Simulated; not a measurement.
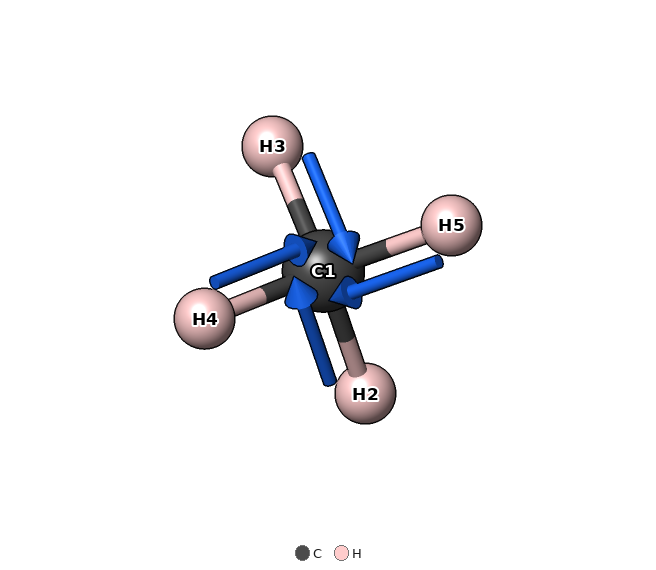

The arrows show one normal mode. Harmonic vibrations computed with RKS PBE0-D4/def2-TZVP at a stationary point of the same level.

Q: Describe the motion.

A: Mostly in-phase stretching of 4 C–H bonds.

Q: At what wavenumber does it lie?

A: 3046 cm⁻¹; it is mode 6 of 9 counted from the lowest.

Time and hardware: the PBE0-D4/def2-TZVP vibrational analysis behind this (5 atoms in its input) took 2 s on 4 threads of Arm Neoverse V2. The host was shared, so the time is rough. The program was a development build.
